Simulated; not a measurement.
# Ca3ScB3: a trial structure relaxed, part 3 of 3

The task: take a trial cell of Ca3ScB3 to zero force and stress.

DFT PBE, scalar-relativistic, plane waves, PAW. Earlier steps stand in the parts before.

### Step 4. Final relaxation

The end of the coarse run is made exact in the group found at a tolerance of 0.06 Å and reduced to its primitive cell.

input.yaml reads:

```yaml
crystal:
  lattice:
    - [5.6440735433, 0.0, 0.0]
    - [0.0, 5.6440735433, 0.0]
    - [0.0, 0.0, 5.6440735433]
  atoms:
    - { symbol: Ca, position: [0.5, 0.5, 0.0] }
    - { symbol: Ca, position: [0.0, 0.5, 0.5] }
    - { symbol: Ca, position: [0.5, 0.0, 0.5] }
    - { symbol: Sc, position: [0.5, 0.5, 0.5] }
    - { symbol: B, position: [0.5, 0.0, 0.0] }
    - { symbol: B, position: [0.0, 0.5, 0.0] }
    - { symbol: B, position: [0.0, 0.0, 0.5] }
basis:
  ecutwfc: 420
kpoints:
  mp_grid: { grid: [8, 8, 8] }
hamiltonian:
  xc: pbe
scf:
  occupations: { method: gaussian, width: 0.1 }
output:
  forces: true
  stress: true
  eigenvalues: true
  write_density: true
  write_potential: true
  elf: true
  volumetric_format: npy
relax:
  adjacent_minimum: "off"
  f_tol: 0.01
  max_steps: 80
  cell: { stress_tol: 0.05 }
```

On the command line:

```console
> dft run input.yaml --threads 1 --pin off --max-ram 2048MiB --backend cpu --events-out ev --progress --plain --runs-dir out
```

Output:

```text
Warning: RAYON_NUM_THREADS=1 ignored (pool sized by the plan → 1); use --threads N
Engine: dft, x86_64-unknown-linux-gnu
Pseudopotentials: kind: paw
Pseudopotential: Ca, paw, valence charge 10, recommended cutoff 420 eV (normal), Ca.paw
Pseudopotential: Sc, paw, valence charge 11, recommended cutoff 420 eV (normal), Sc.paw
Pseudopotential: B, paw, valence charge 3, recommended cutoff 420 eV (normal), B.paw
Functional definition: PBE
  parameter kappa = 0.804
  parameter beta = 0.06672455060314922
  exchange = pbe_x(kappa = kappa, mu = beta*pi^2/3)
  correlation = pbe_c(beta = beta)
Crystal: 7 atoms, lattice volume = 179.795 Å³
Basis set: ecut = 420 eV, 3431 PW (Γ), exchange–correlation on 80×80×80 points (8 copies of the dense FFT grid, shifted against one another)
Bands: 32, of which v1, the nominal top of the filled ones, is band 25 counted from 1 (24 counted from 0)
Symmetry: 48 space group operations
Space group: Pm-3m (ITA 221), of the structure as read, at distance tolerance 5.6e-5 Å
k-points: 35 of 512
Non-local potential: Ca, projectors of the file, l = 0: 3, l = 1: 2, l = 2: 2
Non-local potential: Sc, projectors of the file, l = 0: 3, l = 1: 2, l = 2: 3, l = 3: 1
Non-local potential: B, projectors of the file, l = 0: 2, l = 1: 2, l = 2: 1
PAW form: soft (Blöchl's): semilocal exchange-correlation on the pseudo side does not see the compensation charge
PAW one-centre angular grid: Ca, 110 points (default); XC on 64 Gauss nodes
PAW one-centre angular grid: Sc, 590 points (default); XC on 64 Gauss nodes
PAW one-centre angular grid: B, 110 points (default); XC on 64 Gauss nodes
Initial density: superposition of atomic densities (neutral atoms: chi_scale 0, normalization atom), corrected by the library's trained network
Initial wavefunctions: pseudopotential atomic-orbital guess
Functional: x = pbe(κ = 0.804, μ = 0.2195149727645171), c = pbe(β = 0.06672455060314922)
SCF iter   1: F=—  HF=-8041.228977 eV  |F-HF|=—  |Δ(HF+E_count)|=         —  Δρ=6.74e-3  dr2=1.78e-1  ethr=1.77e-3  ⟨swp⟩=6.1  Hψ=5130  notcnv=0
preconditioner: auto → LDOS  [metal: Δε(μ)=0.021 eV  Ē_g=3.140 eV  σ=0.100 eV  W_gap=0.12  n_scr=26 (ndim 8)  ℏωp=11.7 eV  f_vac=0.023  D(μ)=6.65/eV (n_scr^D=56)  β→1.0]
SCF iter   2: F=—  HF=-8041.218531 eV  |F-HF|=—  |Δ(HF+E_count)|=   1.04e-2  Δρ=2.88e-3  dr2=3.95e-2  ethr=3.56e-4  ⟨swp⟩=2.0  Hψ=1700  notcnv=0  defer=7
SCF iter   3: F=—  HF=-8041.218156 eV  |F-HF|=—  |Δ(HF+E_count)|=   3.75e-4  Δρ=7.17e-4  dr2=1.61e-3  ethr=7.89e-5  ⟨swp⟩=1.8  Hψ=1181  notcnv=0  defer=8
SCF iter   4: F=—  HF=-8041.218527 eV  |F-HF|=—  |Δ(HF+E_count)|=   3.70e-4  Δρ=3.33e-4  dr2=3.49e-4  ethr=3.22e-6  ⟨swp⟩=2.5  Hψ=1793  notcnv=0  defer=8
SCF iter   5: F=—  HF=-8041.218527 eV  |F-HF|=—  |Δ(HF+E_count)|=   2.33e-7  Δρ=9.49e-5  dr2=1.85e-5  ethr=6.97e-7  ⟨swp⟩=2.2  Hψ=1487  notcnv=0  defer=8
SCF iter   6: F=—  HF=-8041.218393 eV  |F-HF|=—  |Δ(HF+E_count)|=   1.34e-4  Δρ=2.21e-5  dr2=1.44e-6  ethr=3.70e-8  ⟨swp⟩=2.0  Hψ=2019  notcnv=0  defer=9
SCF iter   7: F=-8041.218393 eV  HF=-8041.218393 eV  |F-HF|=1.74e-8  |Δ(HF+E_count)|=   2.74e-8  Δρ=5.29e-6  dr2=6.67e-8  ethr=2.00e-10  ⟨swp⟩=9.4  Hψ=8466  notcnv=0
SCF 1 converged in 7 iterations: F = -8041.218393 eV  dr2 = 6.67e-8
relax step   1: F+E_penalty+E_count = -8041.21839330 eV  Δ(F+E_penalty+E_count) = +0.000e0 eV  max|allowed force component| = 7.289e-29 eV/Å  Δτ_max = 0.0000 Å  P = +0.390 GPa  Ω = 179.795 Å³  (7 SCF iters, dr2 threshold 1.00e-7 eV, accepted)
Crystal: 7 atoms, lattice volume = 183.125 Å³
Basis set: ecut = 420 eV, 3695 PW (Γ), exchange–correlation on 80×80×80 points (8 copies of the dense FFT grid, shifted against one another)
Initial density: handed on by an earlier stage of this run
Initial wavefunctions: those handed on with the density
iter 1 solved again at ethr=4.25e-5 eV; its pass at ethr=3.10e-3 eV (dr2=2.12e-2 eV) is discarded
SCF iter   1: F=—  HF=-8041.223314 eV  |F-HF|=—  |Δ(HF+E_count)|=         —  Δρ=1.62e-3  dr2=2.04e-2  ethr=4.25e-5  ⟨swp⟩=1.0  Hψ=5465  notcnv=0
preconditioner: auto → LDOS  [metal: Δε(μ)=0.007 eV  Ē_g=3.119 eV  σ=0.100 eV  W_gap=0.04  n_scr=26 (ndim 8)  ℏωp=11.6 eV  f_vac=0.026  D(μ)=7.30/eV (n_scr^D=56)  β→1.0]
SCF iter   2: F=—  HF=-8041.221759 eV  |F-HF|=—  |Δ(HF+E_count)|=   1.56e-3  Δρ=7.04e-4  dr2=2.13e-3  ethr=4.08e-5  ⟨swp⟩=1.7  Hψ=1196  notcnv=0
SCF iter   3: F=—  HF=-8041.221722 eV  |F-HF|=—  |Δ(HF+E_count)|=   3.67e-5  Δρ=1.55e-4  dr2=1.13e-4  ethr=4.26e-6  ⟨swp⟩=1.8  Hψ=1204  notcnv=0
SCF iter   4: F=—  HF=-8041.221551 eV  |F-HF|=—  |Δ(HF+E_count)|=   1.71e-4  Δρ=7.61e-5  dr2=1.84e-5  ethr=2.25e-7  ⟨swp⟩=2.3  Hψ=1525  notcnv=0
SCF iter   5: F=—  HF=-8041.221550 eV  |F-HF|=—  |Δ(HF+E_count)|=   7.37e-7  Δρ=1.70e-5  dr2=1.55e-6  ethr=3.69e-8  ⟨swp⟩=1.9  Hψ=1223  notcnv=0
SCF iter   6: F=-8041.221550 eV  HF=-8041.221550 eV  |F-HF|=2.47e-8  |Δ(HF+E_count)|=   4.81e-8  Δρ=3.30e-6  dr2=3.32e-8  ethr=7.61e-10  ⟨swp⟩=9.7  Hψ=7560  notcnv=0
SCF 2 converged in 6 iterations: F = -8041.221550 eV  dr2 = 3.32e-8
relax step   2: F+E_penalty+E_count = -8041.22155024 eV  Δ(F+E_penalty+E_count) = -3.157e-3 eV  max|allowed force component| = 1.314e-29 eV/Å  Δτ_max = 0.0000 Å  P = -0.020 GPa  Ω = 183.125 Å³  energy of the carried Pulay correction = -6.350e-4 eV  (6 SCF iters, dr2 threshold 3.81e-7 eV, accepted)
Initial wavefunctions: pseudopotential atomic-orbital guess (no wavefunctions were taken with the density)
iter 1 solved again at ethr=9.47e-6 eV; its pass at ethr=3.10e-3 eV (dr2=4.74e-3 eV) is discarded
SCF iter   1: F=—  HF=-8041.222369 eV  |F-HF|=—  |Δ(HF+E_count)|=         —  Δρ=2.13e-5  dr2=1.91e-7  ethr=9.47e-6  ⟨swp⟩=2.3  Hψ=6874  notcnv=0
eigensolver tolerance schedule: the retry pair's looser diagonalisation over-reported the residual by 24732.73 of it (diagonalisation noise at an unbounded share of the residual, at the tolerance the schedule requests for it); recorded, not acted on — ethr = c·dr2/N_el stays at c = 1.0e-1
preconditioner: auto → LDOS  [metal: Δε(μ)=0.025 eV  Ē_g=3.118 eV  σ=0.100 eV  W_gap=0.14  n_scr=26 (ndim 8)  ℏωp=11.6 eV  f_vac=0.025  D(μ)=7.59/eV (n_scr^D=80)  β→1.0]
SCF iter   2: F=—  HF=-8041.222211 eV  |F-HF|=—  |Δ(HF+E_count)|=   1.58e-4  Δρ=7.20e-6  dr2=1.54e-7  ethr=3.83e-10  ⟨swp⟩=3.9  Hψ=3058  notcnv=0
SCF iter   3: F=—  HF=-8041.222211 eV  |F-HF|=—  |Δ(HF+E_count)|=   1.29e-8  Δρ=1.96e-6  dr2=3.29e-9  ethr=3.09e-10  ⟨swp⟩=1.6  Hψ=1164  notcnv=0
SCF iter   4: F=—  HF=-8041.222211 eV  |F-HF|=—  |Δ(HF+E_count)|=   5.22e-9  Δρ=5.04e-7  dr2=7.29e-10  ethr=6.58e-12  ⟨swp⟩=2.9  Hψ=2239  notcnv=0
SCF iter   5: F=—  HF=-8041.222211 eV  |F-HF|=—  |Δ(HF+E_count)|=  4.55e-12  Δρ=1.99e-7  dr2=1.02e-10  ethr=1.46e-12  ⟨swp⟩=2.0  Hψ=1869  notcnv=0
SCF iter   6: F=-8041.222211 eV  HF=-8041.222211 eV  |F-HF|=2.73e-12  |Δ(HF+E_count)|=  1.82e-11  Δρ=5.80e-8  dr2=6.69e-12  ethr=1.00e-12  ⟨swp⟩=6.3  Hψ=4650  notcnv=0
SCF 3 converged in 6 iterations: F = -8041.222211 eV  dr2 = 6.69e-12
relax step   3: F+E_penalty+E_count = -8041.22221079 eV  Δ(F+E_penalty+E_count) = -6.606e-4 eV  max|allowed force component| = 4.013e-29 eV/Å  Δτ_max = 0.0000 Å  P = -0.017 GPa  Ω = 183.125 Å³  stress off target by 1.71e-2 GPa  SCF on the basis re-selected at this cell (its energy is not comparable with the rows above)  (6 SCF iters)
basis re-selected at this cell: Δ(F+E_penalty+E_count) = -6.606e-4 eV, ΔP = +0.003 GPa vs the last step (what re-selecting the basis moved, of the pressure what is left beyond the Pulay correction that the steps carried, after the strain that the cell walked since its last selection, with what the two solves' SCF thresholds leave and, on support functions, any second-order correction that the steps lacked; it is no measure of the basis error at this ecutwfc). This SCF's stress stands 1.71e-2 GPa from its target on what of the cell is left free (relax.cell.stress_tol is 5.00e-2 GPa) and its largest allowed force component is 4.01e-29 eV/Å (relax.f_tol is 1.00e-2 eV/Å): within both
SCF converged after 6 iterations
Free energy (F): -8041.222211 eV
Harris-Foulkes:  -8041.222211 eV  (|F-HF|=2.73e-12)
Internal energy: -8041.184258 eV  (E = F + TS)
E sigma→0 (E₀):  -8041.203235 eV
Entropy (-TS):   -0.037952 eV (-5.422 meV/atom)
Fermi energy:    4.656135 eV
--- Per-component energies (eV) ---
  E_band       = -710.506310
  E_kinetic    = 1205.346792
  E_local      = -4134.031727  (includes V_loc(G=0)·N_el)
  E_nonlocal   = 325.581944
  E_hartree    = 1475.408724
  E_xc         = -597.896582
  E_vxc        = -737.884066  (∫ρ·V_xc dr)
  E_paw        = -3767.671944  (= ΣΔE_a)
  E_vpaw       = -320.336632  (= ΣTr[D̂ρ^β])
  E_aug_tail   = -0.000014  (compensation charges beyond the density's cutoff)
  E_ewald      = -2547.921451
  E_smearing   = -0.037952  (= −TS)
  E_closure    = -0.000000  (closes the sum)
  Σ components = -8041.222211   (vs F -8041.222211, Δ=0.00e0)
--- Forces (eV/Å), atoms counted from 1 ---
  atom   1  Ca     0.00000000    -0.00000000     0.00000000
  atom   2  Ca     0.00000000     0.00000000    -0.00000000
  atom   3  Ca     0.00000000    -0.00000000     0.00000000
  atom   4  Sc     0.00000000    -0.00000000     0.00000000
  atom   5  B      0.00000000     0.00000000     0.00000000
  atom   6  B     -0.00000000     0.00000000    -0.00000000
  atom   7  B      0.00000000    -0.00000000    -0.00000000
  max |Σ_I F_I| component: 4.30e-29 eV/Å
--- Stress (GPa, compression-positive) ---
       -0.017096      -0.000000      -0.000000
       -0.000000      -0.017096      -0.000000
       -0.000000      -0.000000      -0.017096
  P = ⅓ Tr σ = -0.0171 GPa (-0.171 kbar)
--- Band table (eV; the first three rows and the last of 35) ---
  k-point 0: bands = ["-45.1923", "-35.7935", "-35.7847", "-35.7847", "-23.9409", "-23.9409", "-23.9409", "-17.0523", "-17.0523", "-17.0523", "-16.7444", "-16.7444", "-16.7444", "-16.7372", "-16.7372", "-16.7372", "-1.7310", "-0.3182", "-0.3182", "3.2427", "3.8928", "3.8928", "3.8928", "4.3251", "4.3251", "4.3251", "4.7397", "4.7397", "5.5421", "5.5421", "5.5421", "6.5836"]
  k-point 1: bands = ["-45.1922", "-35.7933", "-35.7852", "-35.7847", "-23.9409", "-23.9409", "-23.9373", "-17.0598", "-17.0520", "-17.0520", "-16.7454", "-16.7444", "-16.7444", "-16.7377", "-16.7377", "-16.7374", "-1.6750", "-0.3618", "-0.2837", "3.1263", "3.8493", "3.8493", "4.0527", "4.3345", "4.3863", "4.3863", "4.6931", "4.8103", "5.4116", "5.6085", "5.6085", "6.4596"]
  k-point 2: bands = ["-45.1922", "-35.7927", "-35.7865", "-35.7847", "-23.9408", "-23.9408", "-23.9286", "-17.0778", "-17.0513", "-17.0513", "-16.7476", "-16.7443", "-16.7443", "-16.7389", "-16.7389", "-16.7379", "-1.5152", "-0.4940", "-0.1961", "2.9251", "3.7727", "3.7727", "4.3577", "4.3737", "4.5075", "4.5075", "4.5177", "5.0407", "5.2025", "5.7885", "5.7885", "6.1915"]
  k-point 34: bands = ["-45.1918", "-35.7897", "-35.7897", "-35.7897", "-23.9157", "-23.9157", "-23.9157", "-17.1651", "-17.0720", "-17.0720", "-16.7874", "-16.7874", "-16.7874", "-16.7036", "-16.7036", "-16.7036", "-0.3061", "-0.3061", "-0.3061", "2.8104", "2.8104", "2.8104", "3.3808", "4.2939", "4.7722", "4.7722", "4.7722", "5.6378", "5.6378", "5.6378", "5.9685", "5.9685"]
--- Relaxed structure (2 steps of the walk, 2 accepted, 1 SCFs on fresh bases) ---
  F+E_penalty+E_count = -8041.22221079 eV   max|allowed force component| = 4.013e-29 eV/Å   (the final SCF, on the basis selected at the relaxed cell)
  cell:  # Å, volume = 183.1248 Å³
    - [5.678701933436717, -2.4876595115001794e-34, -1.2839532962581572e-34]
    - [-2.4876595115001794e-34, 5.678701933436717, 0.0]
    - [-1.2839532962581572e-34, 0.0, 5.678701933436717]
  atoms:
    - { symbol: Ca, position: [0.5, 0.5, -1.8879474444442738e-46] }
    - { symbol: Ca, position: [-1.9433404930609345e-46, 0.5, 0.5] }
    - { symbol: Ca, position: [0.5, -1.887052068266393e-46, 0.5] }
    - { symbol: Sc, position: [0.5, 0.5, 0.5] }
    - { symbol: B, position: [0.5, -1.783589346338724e-46, 3.8793843384633174e-47] }
    - { symbol: B, position: [-2.4081476399695178e-45, 0.5, 1.8103593484351144e-47] }
    - { symbol: B, position: [-2.0977995656571625e-45, 4.405823516344642e-47, 0.5] }
```

Wall time 44 s (1 thread of Intel Xeon Platinum 8375C at 2.90GHz (Ice Lake), shared host); peak memory 0.58 GiB.

The steps of the relaxation:

| step | E - E(step 1) (eV/cell) | largest force component (eV/Å) | pressure (GPa) | volume (Å³) |
| --- | --- | --- | --- | --- |
| 1 | 0.0000 | 0.0000 | 0.39 | 179.80 |
| 2 | -0.0032 | 0.0000 | -0.02 | 183.12 |
| 3 | -0.0038 | 0.0000 | -0.02 | 183.12 |

Step 1 is the start. Step 3 repeats the geometry before it on a plane-wave basis chosen anew for that cell, so its energy need not be comparable with the rows above.

|  | before | after | change |
| --- | --- | --- | --- |
| a (Å) | 5.644 | 5.679 | +0.6 % |
| b (Å) | 5.644 | 5.679 | +0.6 % |
| c (Å) | 5.644 | 5.679 | +0.6 % |
| volume (Å³/atom) | 25.69 | 26.16 | +1.9 % |
| shortest distance (Å) | 2.822 | 2.839 | +0.6 % |
| space group (0.01 Å) | Pm-3m | Pm-3m | same |

Forces and stress were held to the start's 48 operations: a distortion of lower symmetry was not tested.

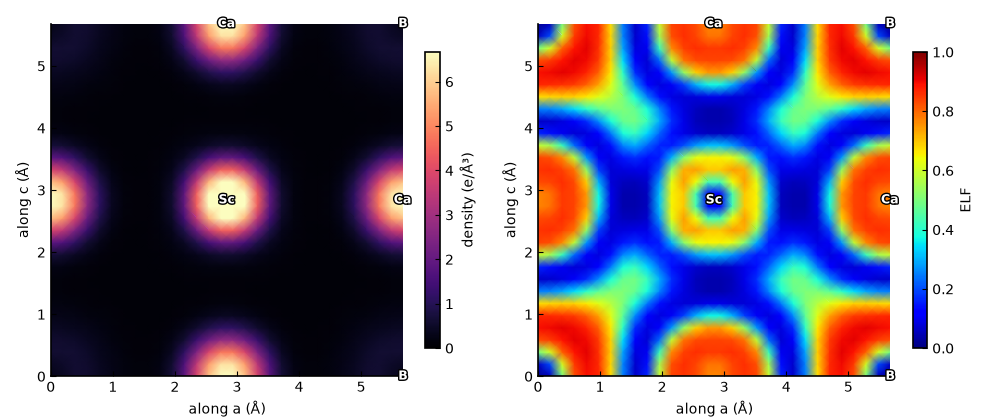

Density (left) and ELF (right) in a lattice plane of the grid's cell (edges 5.68 and 5.68 Å, at 0.500 of the third edge), which holds Ca and Sc and B. Only atoms in the plane are labelled; the density scale stops at 6.67 e/Å³. Both are smooth fields of the valence electrons: close to the nuclei they are not physical.

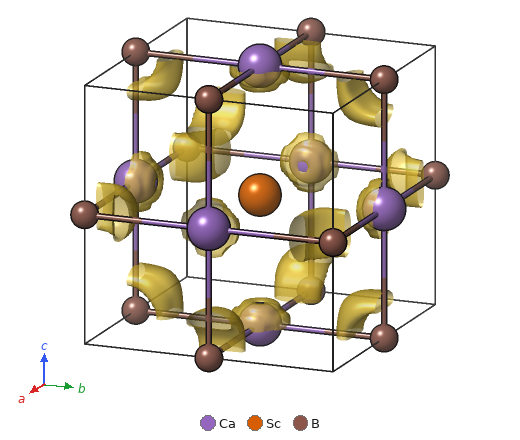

Surface of ELF = 0.85, drawn in one cell.

The highest ELF values outside the cores: 0.91 in the shell around B, 0.9 Å from B; 0.91 beside B, off the lines to its neighbours, 0.8 Å from B; 0.53 between the atoms, 1.9 Å from Sc.

### Step 5. Changed: mp_grid.shift [0.5, 0.5, 0.5], hubbard.sites [{species: Sc, l: d, u_eff: 6.0}], hubbard.double_counting amf

input.yaml reads:

```yaml
crystal:
  lattice:
    - [5.6787019334, 0.0, 0.0]
    - [0.0, 5.6787019334, 0.0]
    - [0.0, 0.0, 5.6787019334]
  atoms:
    - { symbol: Ca, position: [0.5, 0.5, 0.0] }
    - { symbol: Ca, position: [0.0, 0.5, 0.5] }
    - { symbol: Ca, position: [0.5, 0.0, 0.5] }
    - { symbol: Sc, position: [0.5, 0.5, 0.5] }
    - { symbol: B, position: [0.5, 0.0, 0.0] }
    - { symbol: B, position: [0.0, 0.5, 0.0] }
    - { symbol: B, position: [0.0, 0.0, 0.5] }
basis:
  ecutwfc: 420
kpoints:
  mp_grid: { grid: [8, 8, 8], shift: [0.5, 0.5, 0.5] }
hamiltonian:
  xc: pbe
  hubbard: { sites: [{ species: Sc, l: d, u_eff: 6.0 }], double_counting: amf }
scf:
  occupations: { method: gaussian, width: 0.1 }
output:
  forces: true
  eigenvalues: true
  stress: true
```

On the command line:

```console
> dft run input.yaml --threads 1 --pin off --max-ram 2048MiB --backend cpu --events-out ev --progress --plain --runs-dir out
```

Output, shortened:

```text
Warning: RAYON_NUM_THREADS=1 ignored (pool sized by the plan → 1); use --threads N
Ca: projections on atomic orbitals take those of the free atom [Ne] 3s2 3p6 4s2, of charge +0.00 (hamiltonian.pseudopotentials.projection_atoms); the dataset's partial waves leave at most 2.9e-7 of an orbital's norm unspanned inside its sphere
[...]
  atom   4  Sc    -0.00000000     0.00000000     0.00000000
  atom   5  B      0.00000000    -0.00000000     0.00000000
  atom   6  B      0.00000000    -0.00000000     0.00000000
  atom   7  B     -0.00000000     0.00000000     0.00000000
[...]
--- Stress (GPa, compression-positive) ---
       -0.970153       0.000000       0.000000
        0.000000      -0.970153       0.000000
        0.000000       0.000000      -0.970153
  P = ⅓ Tr σ = -0.9702 GPa (-9.702 kbar)
--- Band table (eV; the first three rows and the last of 20) ---
[...]
Occupation matrices written to <dir>
```

Run time: 14 s. Hardware: 1 thread of Intel Xeon Platinum 8375C at 2.90GHz (Ice Lake), shared host; peak memory 0.54 GiB.

```csv
run,ending,energy change,pressure (GPa),gap (eV),force (eV/Å),cycles,time
step 4,converged,0,0.0,0.00,0.00,-,44 s
variant,converged,-131.9 meV/atom (U changed: no physical gain or loss),-1.0,0.00,0.00,13,14 s
```

Changing the k-point mesh and Hubbard U moves the energy by -131.9 meV/atom, and the pressure goes from 0.0 to -1.0 GPa. The U term adds an energy of its own, so the shift says nothing about which run is better.

### Step 6. Outcome

The summary covers parts 1 to 3. Changes of volume or cell count from the first structure of part 1.

```
                              quantity                                                                      value
symmetry at the end (tolerance 0.05 Å)                                                space group Pm-3m (No. 221)
                     conventional cell  a = 5.679 Å, b = 5.679 Å, c = 5.679 Å, α = 90.00°, β = 90.00°, γ = 90.00°
                                volume                                                              26.16 Å³/atom
              energy over the elements                                                              +1.85 eV/atom
                       gap on the mesh                                                               none (metal)
```

In words: The space group Pm-3m (No. 221) is kept, and the volume per atom grows by 53.8 % from the first guess. The formation energy is positive, so the separate elements lie lower. No finished test with a distortion of lower symmetry is shown, so the end may be a saddle point.
